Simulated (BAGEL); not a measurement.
# PBE0/6-31G(d) (density fitting with cc-pvqz-jkfit, spherical functions) run of C4H9NO (butyramide)

What is the energy change on altering one bond length of C4H9NO (butyramide) at PBE0/6-31G* (density fitting with cc-pvqz-jkfit, spherical functions)? 

The results are computed with BAGEL 1.2.2.

## (1) The structure to begin with

C4H9NO: 15 atoms, total charge 0, spin state singlet. SMILES: `CCCC(N)=O`. The shape is that of a PBE0-D4/def2-TZVP optimisation. This is one conformer, not always the lowest.

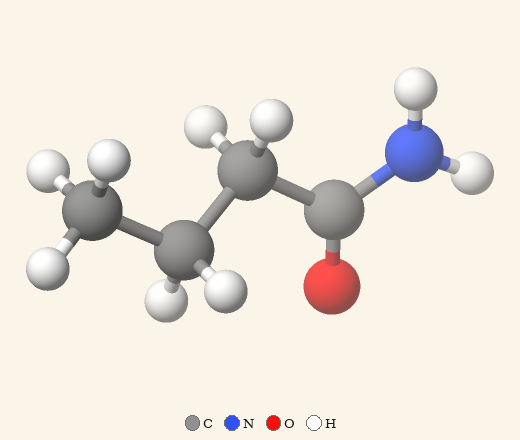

Viewed from a chosen angle; carbon grey, nitrogen blue, oxygen red, hydrogen white.

## (2) The energy at PBE0/6-31G(d) (density fitting with cc-pvqz-jkfit, spherical functions)

The input, job.json:

```json
{ "bagel": [

{
  "title": "molecule",
  "basis": "6-31gs.json",
  "df_basis": "cc-pvqz-jkfit",
  "angstrom": true,
  "geometry": [
    { "atom": "C", "xyz": [   -1.692570,   -1.444240,   -0.409880 ] },
    { "atom": "C", "xyz": [   -0.238020,   -1.042870,   -0.245130 ] },
    { "atom": "C", "xyz": [   -0.072520,    0.445540,    0.003810 ] },
    { "atom": "C", "xyz": [    1.380010,    0.874860,    0.030990 ] },
    { "atom": "N", "xyz": [    1.653430,    1.934920,    0.833390 ] },
    { "atom": "O", "xyz": [    2.238530,    0.329720,   -0.629630 ] },
    { "atom": "H", "xyz": [   -2.151090,   -0.927640,   -1.258100 ] },
    { "atom": "H", "xyz": [   -2.279980,   -1.200360,    0.480260 ] },
    { "atom": "H", "xyz": [   -1.789350,   -2.517810,   -0.585010 ] },
    { "atom": "H", "xyz": [    0.339030,   -1.309000,   -1.133270 ] },
    { "atom": "H", "xyz": [    0.212460,   -1.597420,    0.584240 ] },
    { "atom": "H", "xyz": [   -0.578100,    0.743700,    0.928650 ] },
    { "atom": "H", "xyz": [   -0.551890,    1.010860,   -0.805460 ] },
    { "atom": "H", "xyz": [    0.940930,    2.397700,    1.365480 ] },
    { "atom": "H", "xyz": [    2.589150,    2.302030,    0.839640 ] }
  ]
},
{
  "title": "ks",
  "xc_func": "pbe0"
},
{
  "title": "print",
  "file": "orbitals.molden",
  "orbitals": true
}

]}
```

The basis set 6-31G* is read from a file made from the Basis Set Exchange's data (not shown).

The run is started by

```bash
$ BAGEL_NUM_THREADS=1 BAGEL job.json > job.out
```

The log of the run:

```text
* using 1 threads per process

  ===============================================================
  ===============================================================

  *** Geometry ***

  { "atom" : "C", "xyz" : [     -3.198494,     -2.729218,     -0.774561 ] },
  { "atom" : "C", "xyz" : [     -0.449793,     -1.970739,     -0.463229 ] },
  { "atom" : "C", "xyz" : [     -0.137043,      0.841949,      0.007200 ] },
  { "atom" : "C", "xyz" : [      2.607841,      1.653246,      0.058563 ] },
  { "atom" : "N", "xyz" : [      3.124530,      3.656469,      1.574879 ] },
  { "atom" : "O", "xyz" : [      4.230209,      0.623080,     -1.189828 ] },
  { "atom" : "H", "xyz" : [     -4.064971,     -1.752986,     -2.377464 ] },
  { "atom" : "H", "xyz" : [     -4.308538,     -2.268352,      0.907560 ] },
  { "atom" : "H", "xyz" : [     -3.381381,     -4.757971,     -1.105509 ] },
  { "atom" : "H", "xyz" : [      0.640674,     -2.473651,     -2.141570 ] },
  { "atom" : "H", "xyz" : [      0.401491,     -3.018686,      1.104054 ] },
  { "atom" : "H", "xyz" : [     -1.092451,      1.405389,      1.754894 ] },
  { "atom" : "H", "xyz" : [     -1.042921,      1.910249,     -1.522099 ] },
  { "atom" : "H", "xyz" : [      1.778100,      4.530996,      2.580383 ] },
  { "atom" : "H", "xyz" : [      4.892784,      4.350206,      1.586690 ] },

  Number of auxiliary basis functions:     1095

  Since a DF basis is specified, we compute 2- and 3-index integrals:
    o Being stored without compression. Storage requirement is 0.091 GB

  Number of basis functions:      102
  Number of electrons      :       48

    * METHOD: MOLECULE                             1.53

  *** Kohn-Sham DFT ***

    * Removing 31607 points whose weight is below 1.00e-10
    * Grid points: 191983

  === Nuclear Repulsion ===
   239.8523558230

       - DIIS with orbital gradients will be used.

  === KS iteration (pbe0 / 6-31gs.json) ===
      0       -229.48686456          0.14348526           0.95
      1       -112.01682652          0.19734568           0.84
      2       -125.67104247          0.19982816           0.87
      3       -235.31572976          0.17527983           0.91
      4       -265.26332369          0.12226728           0.85
      5       -285.90548171          0.04374757           0.85
      6       -285.58268417          0.04692676           0.84
      7       -287.28896270          0.01670647           0.86
      8       -287.47385304          0.00649477           0.84
      9       -287.49605808          0.00256898           0.84
     10       -287.50050387          0.00051147           0.86
     11       -287.50060424          0.00035859           0.84
     12       -287.50069430          0.00004579           0.87
     13       -287.50069601          0.00001663           0.84
     14       -287.50069616          0.00000724           0.85
     15       -287.50069619          0.00000383           0.89
     16       -287.50069620          0.00000111           0.83
     17       -287.50069620          0.00000067           0.83
     18       -287.50069620          0.00000013           0.84
     19       -287.50069620          0.00000010           0.87
     20       -287.50069620          0.00000001           0.85
     21       -287.50069620          0.00000001           0.84
    * SCF iteration converged.

    * Permanent dipole moment:
           (    0.749669,    -0.851449,    -0.808570) a.u.

    * METHOD: KS                                  20.40

    * METHOD: PRINT                                0.02

  ===============================================================
```

Run time: 22 s. Hardware: 1 thread of Arm Neoverse V2, shared host; peak memory 0.89 GiB.

## (3) The distorted shape

The input, dft.json:

```json
{ "bagel": [

{
  "title": "molecule",
  "basis": "6-31gs.json",
  "df_basis": "cc-pvqz-jkfit",
  "angstrom": true,
  "geometry": [
    { "atom": "C", "xyz": [   -2.154202,   -1.231340,    0.300619 ] },
    { "atom": "C", "xyz": [   -0.699652,   -0.829970,    0.465369 ] },
    { "atom": "C", "xyz": [   -0.534152,    0.658440,    0.714309 ] },
    { "atom": "C", "xyz": [    0.918378,    1.087760,    0.741489 ] },
    { "atom": "N", "xyz": [    1.191798,    2.147820,    1.543889 ] },
    { "atom": "O", "xyz": [    1.776898,    0.542620,    0.080869 ] },
    { "atom": "H", "xyz": [   -2.612722,   -0.714740,   -0.547601 ] },
    { "atom": "H", "xyz": [   -2.741612,   -0.987460,    1.190759 ] },
    { "atom": "H", "xyz": [   -2.250982,   -2.304910,    0.125489 ] },
    { "atom": "H", "xyz": [    0.339030,   -1.309000,   -1.133270 ] },
    { "atom": "H", "xyz": [   -0.249172,   -1.384520,    1.294739 ] },
    { "atom": "H", "xyz": [   -1.039732,    0.956600,    1.639149 ] },
    { "atom": "H", "xyz": [   -1.013522,    1.223760,   -0.094961 ] },
    { "atom": "H", "xyz": [    0.479298,    2.610600,    2.075979 ] },
    { "atom": "H", "xyz": [    2.127518,    2.514930,    1.550139 ] }
  ]
},
{
  "title": "ks",
  "xc_func": "pbe0"
},
{
  "title": "print",
  "file": "orbitals.molden",
  "orbitals": true
}

]}
```

The basis set 6-31G* is read from a file made from the Basis Set Exchange's data (not shown).

The run is started by

```bash
$ BAGEL_NUM_THREADS=1 BAGEL dft.json > dft.out
```

The log of the run:

```text
* using 1 threads per process

  ===============================================================
  ===============================================================

  *** Geometry ***

  { "atom" : "C", "xyz" : [     -4.070852,     -2.326895,      0.568088 ] },
  { "atom" : "C", "xyz" : [     -1.322151,     -1.568416,      0.879420 ] },
  { "atom" : "C", "xyz" : [     -1.009401,      1.244271,      1.349848 ] },
  { "atom" : "C", "xyz" : [      1.735483,      2.055568,      1.401211 ] },
  { "atom" : "N", "xyz" : [      2.252172,      4.058792,      2.917527 ] },
  { "atom" : "O", "xyz" : [      3.357851,      1.025403,      0.152820 ] },
  { "atom" : "H", "xyz" : [     -4.937329,     -1.350663,     -1.034816 ] },
  { "atom" : "H", "xyz" : [     -5.180896,     -1.866029,      2.250208 ] },
  { "atom" : "H", "xyz" : [     -4.253739,     -4.355649,      0.237140 ] },
  { "atom" : "H", "xyz" : [      0.640674,     -2.473651,     -2.141570 ] },
  { "atom" : "H", "xyz" : [     -0.470867,     -2.616364,      2.446702 ] },
  { "atom" : "H", "xyz" : [     -1.964809,      1.807712,      3.097543 ] },
  { "atom" : "H", "xyz" : [     -1.915279,      2.312571,     -0.179450 ] },
  { "atom" : "H", "xyz" : [      0.905742,      4.933319,      3.923032 ] },
  { "atom" : "H", "xyz" : [      4.020426,      4.752529,      2.929338 ] },

  Number of auxiliary basis functions:     1095

  Since a DF basis is specified, we compute 2- and 3-index integrals:
    o Being stored without compression. Storage requirement is 0.091 GB

  Number of basis functions:      102
  Number of electrons      :       48

    * METHOD: MOLECULE                             1.61

  *** Kohn-Sham DFT ***

    * Removing 30732 points whose weight is below 1.00e-10
    * Grid points: 192858

  === Nuclear Repulsion ===
   237.2294722924

       - DIIS with orbital gradients will be used.

  === KS iteration (pbe0 / 6-31gs.json) ===
      0       -229.56602590          0.14308829           1.17
      1       -116.48411998          0.18307531           1.23
      2       -127.50342867          0.20305496           0.97
      3       -254.38872624          0.14484966           0.95
      4       -276.99748351          0.08823509           0.85
      5       -271.74262076          0.09646519           0.85
      6       -287.21260489          0.01376374           0.86
      7       -287.23127398          0.01308922           0.84
      8       -287.35199008          0.00515920           0.86
      9       -287.37127747          0.00147153           0.84
     10       -287.37239124          0.00080388           0.85
     11       -287.37281898          0.00008711           0.86
     12       -287.37282421          0.00002316           0.86
     13       -287.37282453          0.00000930           0.88
     14       -287.37282459          0.00000277           0.84
     15       -287.37282460          0.00000173           0.84
     16       -287.37282460          0.00000051           0.84
     17       -287.37282460          0.00000036           0.85
     18       -287.37282460          0.00000005           0.84
     19       -287.37282460          0.00000003           0.86
     20       -287.37282460          0.00000001           0.87
    * SCF iteration converged.

    * Permanent dipole moment:
           (    0.960983,    -0.981063,    -1.089026) a.u.

    * METHOD: KS                                  20.37

    * METHOD: PRINT                                0.02

  ===============================================================
```

Run time: 23 s. Hardware: 1 thread of Arm Neoverse V2, shared host; peak memory 0.9 GiB.

## (4) Summary of results

At PBE0/6-31G* (density fitting with cc-pvqz-jkfit, spherical functions):

| quantity | value |
| --- | --- |
| first shape: total energy | -287.50070 Eh |
| first shape: dipole moment | 3.54 D |
| first shape: HOMO energy | -6.91 eV |
| first shape: LUMO energy | 1.30 eV |
| first shape: HOMO–LUMO gap | 8.21 eV |
| distorted shape: total energy | -287.37282 Eh |
| distorted shape: dipole moment | 4.45 D |
| distorted shape: HOMO energy | -6.61 eV |
| distorted shape: LUMO energy | -0.77 eV |
| distorted shape: HOMO–LUMO gap | 5.84 eV |
| energy change with the C2–H10 bond stretched from 1.092 to 1.966 Å | 3.480 eV |

With the C2–H10 bond stretched from 1.092 to 1.966 Å the energy rises by 3.48 eV (336 kJ/mol). The first shape isn't relaxed at this level, so the change isn't measured from a minimum. A restricted reference can't describe the breaking bond well at this length.
